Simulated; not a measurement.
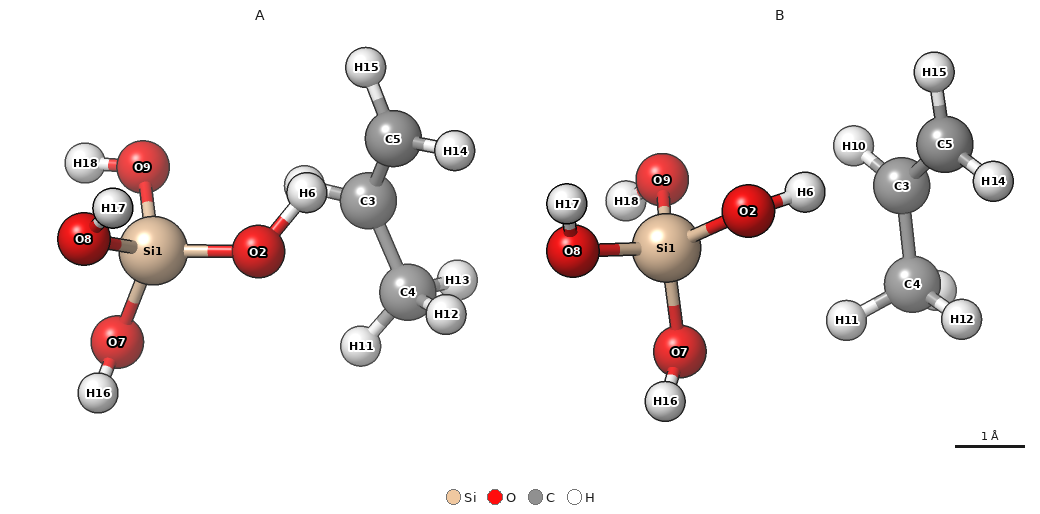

Two geometries of C3H10O4Si (started from a transition state, displaced along its imaginary mode), drawn at one scale. One is the start of a relaxation, the other its converged end. A ball-and-stick model, seen at a tilt.

The calculation used RKS PBE0-D4/def2-TZVP. Set-up: force threshold 0.005 eV/Å; at most 200 steps.

Question: Which geometry has the lower energy?

Answer: Structure B is the relaxed one. H17 moves most after the best rigid fit: 1.00 Å. Largest moves by element: H 1.00 Å, O 0.97 Å, C 0.47 Å, Si 0.20 Å. Some distances before and after: C5–H6 1.628 → 2.317 Å, O2–H6 1.108 → 0.968 Å, C3–H10 1.137 → 1.088 Å, C3–C4 1.460 → 1.489 Å. Among the angles between lasting bonds that change: Si1–O2–H6 126.4° → 117.1°, C3–C4–H13 101.9° → 110.5°, C3–C4–H11 116.5° → 110.9°. Among other motions, groups turn about Si1–O2 by about 65°, C3–C4 by about 25°. Over 31 geometry steps the energy falls by 1.246 eV. Largest force component: 2.9 eV/Å at the start, 0.0047 eV/Å at the end. The run took about 40 s of wall time on a shared GPU.

Hardware used: one NVIDIA H100 GPU, with 2 threads of AMD EPYC 7R13. The host and GPU were shared with other jobs. The program was a development build.
